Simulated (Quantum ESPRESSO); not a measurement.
# Wannier-interpolated electron–phonon scattering in W (Im-3m), part 3 of 5

Aim: the electron–phonon coupling and the phonon-limited resistivity of W (Im-3m), by Wannier interpolation to fine meshes.

Quantum ESPRESSO 7.5; DFT PBE, scalar-relativistic, plane waves, PseudoDojo 0.4.1 norm-conserving pseudopotentials.

So far. Step 3 (Ground state): The Fermi level lies at 22.01 eV and the pressure is -0.002 GPa. Step 4 (Phonons on the coarse mesh): The lowest mode off the zone centre lies at 98.0 cm⁻¹ and the highest of all solved modes at 219 cm⁻¹, so the solved wavevectors are stable. The acoustic modes at the centre lie within 6.1 cm⁻¹ of zero before the sum rule is imposed.

### Step 7. Wannier functions and couplings

Projections W s, p, d start 9 Wannier functions; states up to 2.5 eV over the Fermi level are frozen, and the projected functions are kept without the localisation step. Hamiltonian, force constants and couplings go to real space.

Contents of epw1.in:

```
--
&INPUTEPW
  prefix        = 'x'
  outdir        = './tmp'
  dvscf_dir     = './save'
  elph          = .true.
  etf_mem       = 1
  nbndsub       = 9
  bands_skipped = 'exclude_bands = 1-4'
  use_ws        = .true.
  vme           = 'wannier'
  asr_typ       = 'crystal'
  nk1           = 8
  nk2           = 8
  nk3           = 8
  nq1           = 4
  nq2           = 4
  nq3           = 4
  amass(1)      = 183.84
  epwwrite      = .true.
  epwread       = .false.
  wannierize    = .true.
  num_iter      = 0
  dis_win_max   = 62.01
  dis_froz_max  = 24.511
  proj(1)       = 'W:s;p;d'
  wdata(1)      = 'dis_num_iter = 600'
  wdata(2)      = 'guiding_centres = .true.'
  wdata(3)      = 'num_print_cycles = 50'
  wdata(4)      = 'dis_mix_ratio = 0.7'
  band_plot     = .true.
  filkf         = 'path.dat'
  filqf         = 'path.dat'
  fsthick       = 100.0
  efermi_read   = .true.
  fermi_energy  = 22.0111
/
```

Started as:

```sh
OMP_NUM_THREADS=1 mpirun -n 8 epw.x -nk 8 -in epw1.in > epw1.out
```

Log:

```text
[the first part of the log is left out]
     Number of WS vectors for phonons       89
     Number of WS vectors for electron-phonon       89
     Maximum number of cores for efficient parallelization       89
     Inside velocity step 1
     Velocity matrix elements calculated
     Writing Hamiltonian, Dynamical matrix and EP vertex in Wann rep to file
     ===================================================================
     Memory usage:  VmHWM =       275Mb
                   VmPeak =       744Mb
     ===================================================================
     Using q-mesh file: path.dat
     WARNING: q-point weigths do not add up to 1 [loadqmesh_serial]
     Size of q point mesh for interpolation:         72
     Using k-mesh file: path.dat
     WARNING: k-point weigths do not add up to 1 [loadkmesh_para]
     Size of k point mesh for interpolation:         72
     Fermi energy coarse grid =  21.771654 eV
     ===================================================================
     Fermi energy is read from the input file: Ef =  22.011100 eV
     ===================================================================
     Skipping    4 occupied bands:
     The Fermi level will be determined with   6.00000 electrons
              ibndmin =     1  ebndmin =    12.551 eV
              ibndmax =     9  ebndmax =    51.067 eV
     Number of ep-matrix elements per pool :         2187 ~=   17.09 Kb (@ 8 bytes/ DP)
     We only need to compute       72 q-points
     ===================================================================
     Memory usage:  VmHWM =       275Mb
                   VmPeak =       744Mb
     ===================================================================
```

Run time: 8.5 min. Hardware: 8 MPI ranks of Arm Neoverse N1, shared host; 68 min of CPU time.

This step gave:

| Quantity | Value |
| --- | --- |
| r.m.s. error of the interpolated bands from 2 eV under to 1 eV over the Fermi level | 7.6 meV |
| largest error in that range | 21.7 meV |
| lowest interpolated frequency on the path | 0 cm⁻¹ |

Electronic bands along the path, in eV, zero at the Fermi level; # counts the bands kept:

| point | #1 | #2 | #3 | #4 | #5 | #6 | #7 |
| --- | --- | --- | --- | --- | --- | --- | --- |
| Γ | -9.46 | -1.12 | -1.12 | -1.12 | 2.29 | 2.29 | 14.54 |
| H | -5.61 | -5.61 | 5.12 | 5.12 | 5.12 | 8.17 | 8.17 |
| N | -6.08 | -3.40 | 0.70 | 2.18 | 3.14 | 6.08 | 10.86 |
| Γ | -9.46 | -1.12 | -1.12 | -1.12 | 2.29 | 2.29 | 14.54 |
| P | -2.84 | -2.84 | -2.84 | 3.30 | 3.30 | 6.52 | 12.11 |
| H | -5.61 | -5.61 | 5.12 | 5.12 | 5.12 | 8.17 | 8.17 |

The same for Wannier interpolation:

```
point     #1     #2     #3     #4    #5    #6     #7
    Γ  -9.46  -1.12  -1.12  -1.12  2.29  2.29  29.06
    H  -5.61  -5.61   5.12   5.12  5.12  9.54   9.54
    N  -6.08  -3.40   0.70   2.18  3.24  6.08  10.89
    Γ  -9.46  -1.12  -1.12  -1.12  2.29  2.29  29.06
    P  -2.84  -2.84  -2.84   3.30  3.30  6.53  12.36
    H  -5.61  -5.61   5.12   5.12  5.12  9.54   9.54
```

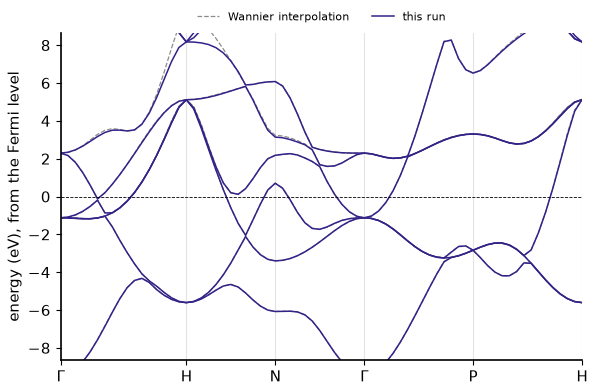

Electronic bands along the path; dashed: Wannier interpolation.

The phonon branches at the labelled points (cm⁻¹):

| point | branch 1 | branch 2 | branch 3 |
| --- | --- | --- | --- |
| Γ | 0 | 0 | 0 |
| H | 178 | 178 | 178 |
| N | 119 | 147 | 219 |
| Γ | 0 | 0 | 0 |
| P | 172 | 172 | 172 |
| H | 178 | 178 | 178 |

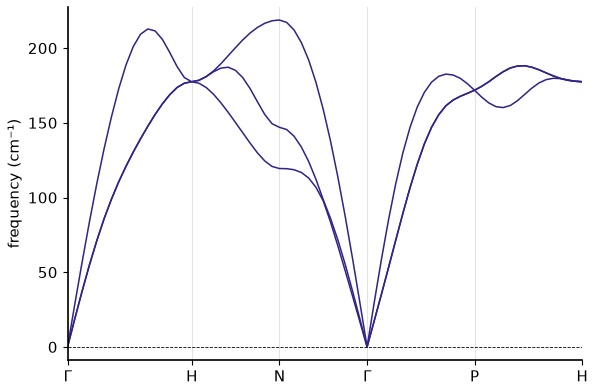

Phonon branches along the path.

Near the Fermi level the interpolated bands miss those of pw.x by 8 meV r.m.s. and 22 meV at most, each level matched to the nearest interpolated one; the r.m.s. value is under the 60 meV set for going on.

### Step 8. Coupling and Tc: fine k 20×20×20, q 10×10×10, width 0.15 eV, window 0.61 eV

The couplings are interpolated to a fine mesh near the Fermi level; their sum gives α²F and λ, and the linearised gap equation gives Tc.

Contents of a2f-1.in:

```
--
&INPUTEPW
  prefix           = 'x'
  outdir           = './tmp'
  dvscf_dir        = './save'
  elph             = .true.
  etf_mem          = 1
  nbndsub          = 9
  bands_skipped    = 'exclude_bands = 1-4'
  use_ws           = .true.
  vme              = 'wannier'
  asr_typ          = 'crystal'
  nk1              = 8
  nk2              = 8
  nk3              = 8
  nq1              = 4
  nq2              = 4
  nq3              = 4
  amass(1)         = 183.84
  epwwrite         = .false.
  epwread          = .true.
  wannierize       = .false.
  nkf1             = 20
  nkf2             = 20
  nkf3             = 20
  nqf1             = 10
  nqf2             = 10
  nqf3             = 10
  mp_mesh_k        = .true.
  ephwrite         = .true.
  eliashberg       = .true.
  liso             = .true.
  limag            = .true.
  tc_linear        = .true.
  tc_linear_solver = 'lapack'
  fsthick          = 0.61
  degaussw         = 0.15
  degaussq         = 0.5
  nqstep           = 500
  muc              = 0.13
  wscut            = 0.3
  nsiter           = 500
  nstemp           = 7
  temps            = 0.5 1.0 2.0 4.0 8.0 16.0 32.0
/
```

Started as:

```sh
OMP_NUM_THREADS=1 mpirun -n 8 epw.x -nk 8 -in a2f-1.in > a2f-1.out
```

Log:

```text
[the first part of the log is left out]
            Electron smearing (eV) =    0.150000000000000D+00
                 Fermi window (eV) =    0.610000000000000D+00
     Finish writing .ephmat files
     ===================================================================
     Memory usage:  VmHWM =        47Mb
                   VmPeak =       523Mb
     ===================================================================
     Finish writing dos file x.dos
     Finish writing phdos files x.phdos and x.phdos_proj
     ===================================================================
     Solve isotropic Eliashberg equations
     ===================================================================
     Finish reading freq file
                  Fermi level (eV) =     2.2164652322E+01
     DOS(states/spin/eV/Unit Cell) =     1.4592149107E-01
            Electron smearing (eV) =     1.5000000000E-01
                 Fermi window (eV) =     6.1000000000E-01
     Nr irreducible k-points within the Fermi shell =        80 out of       256
           2 bands within the Fermi window
     Finish reading egnv file
     Max nr of q-points =       306
     Finish reading ikmap files
     Start reading .ephmat files
     Finish reading .ephmat files
     a2f file is not found to estimate initial gap: calculating a2f files
     Finish reading a2f file
     Electron-phonon coupling strength =    0.3178838
     Estimated Tc using McMillan expression =   0.0398 K for muc =   0.1300
     Estimated Tc using Allen-Dynes modified McMillan expression =   0.0401 K
     Estimated Tc using SISSO machine learning model =   0.0473 K
     Estimated w_log =  19.1596 meV
     Estimated BCS superconducting gap using McMillan Tc =   0.0060 meV
     WARNING WARNING WARNING
     The code may crash since tempsmin =    0.500 K is larger than McMillan Tc =     0.040 K
     Start: Solving (isotropic) linearized Eliashberg equation with solver = lapack
     For the first Temp.    0.50  K
       Total number of frequency points nsiw(     1) =   1108
       Cutoff frequency wscut =     0.3001
     Superconducting transition temp. Tc is the one which has Max. eigenvalue close to 1
      -----------------------------------------------------------------
             Temp.       Max.         nsiw     wscut    Nr. of iters
             (K)       eigenvalue    (itemp)   (eV)      to Converge
      -----------------------------------------------------------------
             0.50      0.8339541     1108      0.3001        1
             1.00      0.7058760      554      0.3002        1
             2.00      0.5786018      277      0.3005        1
             4.00      0.4527421      139      0.3021        1
             8.00      0.3281369       69      0.3010        1
            16.00      0.2077943       35      0.3075        1
            32.00      0.0963991       17      0.3032        1
      -----------------------------------------------------------------
     Finish: Solving (isotropic) linearized Eliashberg equation
```

It took 98 s on 8 MPI ranks; 13 min of CPU time.

This step gave:

* coupling constant λ: 0.3179
* log mean phonon energy ħω_log: 19.16 meV
* density of states at the Fermi level: 0.1459 states/eV a spin and cell
* Fermi level on the fine mesh: 22.16 eV

The a2F has structure finer than the step of the table below, so its rows give means over 1 meV, whole bins alone (the curve runs from 0.06 to 29.7 meV). Peaks (meV: height): 18.2: 0.298, 21.3: 0.334, 24.2: 0.366, 25.6: 0.354.

A2F against phonon energy; means over each step:

| phonon energy (meV) | a2F |
| --- | --- |
| 3 | 0 |
| 4 | 3.2e-4 |
| 5 | 0.00335 |
| 6 | 0.00117 |
| 7 | 0.00177 |
| 8 | 0.00434 |
| 9 | 0.0108 |
| 10 | 0.00986 |
| 11 | 0.0123 |
| 12 | 0.0134 |
| 13 | 0.0423 |
| 14 | 0.0978 |
| 15 | 0.123 |
| 16 | 0.200 |
| 17 | 0.217 |
| 18 | 0.281 |
| 19 | 0.235 |
| 20 | 0.269 |
| 21 | 0.291 |
| 22 | 0.278 |
| 23 | 0.197 |
| 24 | 0.291 |
| 25 | 0.255 |
| 26 | 0.249 |
| 27 | 0.0391 |
| 28 | 0.00212 |
| 29 | 0 |

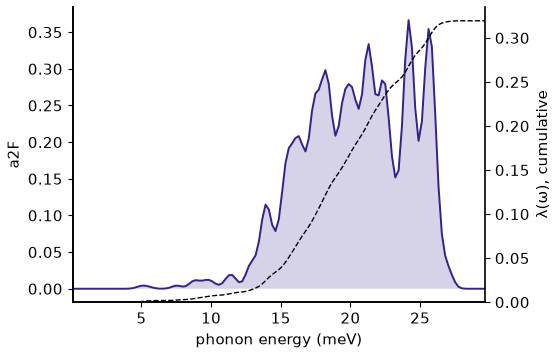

A2F, plotted against phonon energy. The dashed line is the running λ.

Tc lies where the eigenvalue is 1; mu* = 0.13. Eigenvalue against temperature:

```
T (K)  largest eigenvalue of the linearised gap equation
  0.5                                              0.834
    1                                             0.7059
    2                                             0.5786
    4                                             0.4527
    8                                             0.3281
   16                                             0.2078
   32                                             0.0964
```

λ = 0.318 and ħω_log = 19.2 meV. The eigenvalue stays under 1 down to 0.5 K.

### Step 9. Resistivity: fine k 24×24×24, q 12×12×12, adaptive width, window 0.32 eV

The Boltzmann equation is solved by iteration on a fine mesh; only states within the window around the Fermi level enter.

Contents of bte-1.in:

```
--
&INPUTEPW
  prefix        = 'x'
  outdir        = './tmp'
  dvscf_dir     = './save'
  elph          = .true.
  etf_mem       = 1
  nbndsub       = 9
  bands_skipped = 'exclude_bands = 1-4'
  use_ws        = .true.
  vme           = 'wannier'
  asr_typ       = 'crystal'
  nk1           = 8
  nk2           = 8
  nk3           = 8
  nq1           = 4
  nq2           = 4
  nq3           = 4
  amass(1)      = 183.84
  epwwrite      = .false.
  epwread       = .true.
  wannierize    = .false.
  nkf1          = 24
  nkf2          = 24
  nkf3          = 24
  nqf1          = 12
  nqf2          = 12
  nqf3          = 12
  mp_mesh_k     = .true.
  scattering    = .true.
  iterative_bte = .true.
  epmatkqread   = .false.
  assume_metal  = .true.
  int_mob       = .false.
  carrier       = .false.
  ngaussw       = -99
  mob_maxiter   = 200
  broyden_beta  = 0.7
  fsthick       = 0.32
  degaussw      = 0.0
  nstemp        = 6
  temps         = 150 200 273 300 400 500
  restart       = .false.
  selecqread    = .false.
/
```

Started as:

```sh
OMP_NUM_THREADS=1 mpirun -n 8 epw.x -nk 8 -in bte-1.in > bte-1.out
```

Log:

```text
[the first part of the log is left out]
     =============================================================================================
     Start solving iterative Boltzmann Transport Equation
     =============================================================================================
     Iteration number:         1
     =============================================================================================
       Temp     Fermi        DOS        Population SR                 Conductivity
        [K]      [eV]    [states/Ry] [carriers per cell]               [Ohm.cm]^-1
     =============================================================================================
      150.000  22.1388   0.83076E+01   0.38025E-14    0.272498E+06   -0.170001E-12   -0.164725E-11
                                       0.22204E-15   -0.100828E-11    0.272498E+06    0.216898E-12
                                       0.58287E-14   -0.937936E-12    0.228622E-12    0.272498E+06
      200.000  22.1372   0.45156E+01   0.20817E-14    0.199029E+06    0.112552E-11    0.773798E-12
                                       0.53083E-14    0.354657E-12    0.199029E+06   -0.369312E-12
                                      -0.31225E-15    0.468968E-13   -0.389830E-12    0.199029E+06
      273.000  22.1356   0.23638E+01  -0.11102E-14    0.140925E+06   -0.361985E-12   -0.578883E-12
                                      -0.21649E-14    0.586210E-14    0.140925E+06   -0.923281E-13
                                      -0.16653E-14   -0.222760E-12    0.458710E-12    0.140925E+06
      300.000  22.1352   0.24389E+01   0.12629E-14    0.126934E+06   -0.274053E-12   -0.156811E-12
                                       0.22586E-14    0.265260E-12    0.126934E+06    0.307760E-12
                                      -0.10721E-14   -0.936471E-12   -0.454313E-12    0.126934E+06
      400.000  22.1339   0.31080E+01  -0.28449E-15    0.932652E+05    0.514399E-12    0.206639E-12
                                      -0.31572E-14   -0.542244E-13    0.932652E+05    0.952592E-13
                                      -0.85348E-15   -0.531986E-12   -0.439658E-14    0.932652E+05
      500.000  22.1328   0.25789E+01   0.87950E-15    0.749134E+05    0.139958E-12    0.218363E-12
                                      -0.11623E-14    0.235217E-12    0.749134E+05   -0.454313E-13
                                       0.36377E-14    0.348062E-12   -0.232286E-12    0.749134E+05
                                                      0.272498E+06    Max error
     [...]
     Iteration number:        22
     =============================================================================================
       Temp     Fermi        DOS        Population SR                 Conductivity
        [K]      [eV]    [states/Ry] [carriers per cell]               [Ohm.cm]^-1
     =============================================================================================
      150.000  22.1388   0.83076E+01   0.96867E-14    0.271338E+06   -0.943799E-12   -0.791384E-12
                                      -0.11546E-13   -0.165311E-11    0.271338E+06    0.179967E-11
                                       0.66613E-15   -0.123104E-11    0.908626E-12    0.271338E+06
      200.000  22.1372   0.45156E+01   0.30670E-14    0.198073E+06    0.181725E-12   -0.896902E-12
                                      -0.76328E-15   -0.167070E-12    0.198073E+06   -0.545176E-12
                                       0.29005E-14   -0.861729E-12    0.167070E-12    0.198073E+06
      273.000  22.1356   0.23638E+01  -0.31988E-14    0.140281E+06   -0.203708E-12   -0.512934E-13
                                       0.34486E-14    0.181725E-12    0.140281E+06   -0.893971E-13
                                       0.25882E-14   -0.404485E-12   -0.663883E-12    0.140281E+06
      300.000  22.1352   0.24389E+01  -0.59258E-14    0.126419E+06    0.879315E-13    0.592072E-12
                                      -0.93398E-14   -0.660952E-12    0.126419E+06   -0.101121E-12
                                       0.87430E-15   -0.145087E-12   -0.464572E-12    0.126419E+06
      400.000  22.1339   0.31080E+01   0.51070E-14    0.931074E+05    0.230820E-12   -0.183191E-12
                                      -0.31641E-14    0.228622E-12    0.931074E+05   -0.173665E-12
                                       0.13045E-14    0.134828E-12    0.193449E-12    0.931074E+05
      500.000  22.1328   0.25789E+01  -0.14572E-14    0.750137E+05   -0.331209E-12    0.114311E-12
                                       0.76675E-15    0.331209E-12    0.750137E+05    0.143622E-12
                                       0.74593E-15   -0.495348E-12    0.149484E-12    0.750137E+05
                                                      0.633474E-06    Max error
```

Wall time 2 min (8 MPI ranks); 16 min of CPU time.

Numbers from this step:

```
iterations           : 22
resistivity at 300 K : 7.910 μΩ cm
```

Resistivity, by row:

```csv
T (K),rho_xx (μΩ cm),rho_yy,rho_zz,"relaxation-time approximation, mean of the axes (μΩ cm)"
150,3.685,3.685,3.685,3.854
200,5.049,5.049,5.049,5.292
273,7.128,7.128,7.128,7.484
300,7.91,7.91,7.91,8.304
400,10.74,10.74,10.74,11.24
500,13.33,13.33,13.33,13.88
```

ρ(300 K) = 7.91 μΩ cm; the relaxation-time start gave 8.30. One mesh does not show convergence. The largest adaptive width printed is 0.79 eV, against a window of 0.32 eV outside which no state is counted.

[end of part 3 of 5]

[The logs of pw.x and epw.x are selected lines.]

[Logs are printed without paths, hosts, clocks, repeated set-up lines and the standing remarks that a program may print on its own settings, such as how far it seeks lower states.]

[Hosts, paths, dates, database ids (printed as entryN), source tags and the programs' standing remarks are cut or masked in the printed files.]
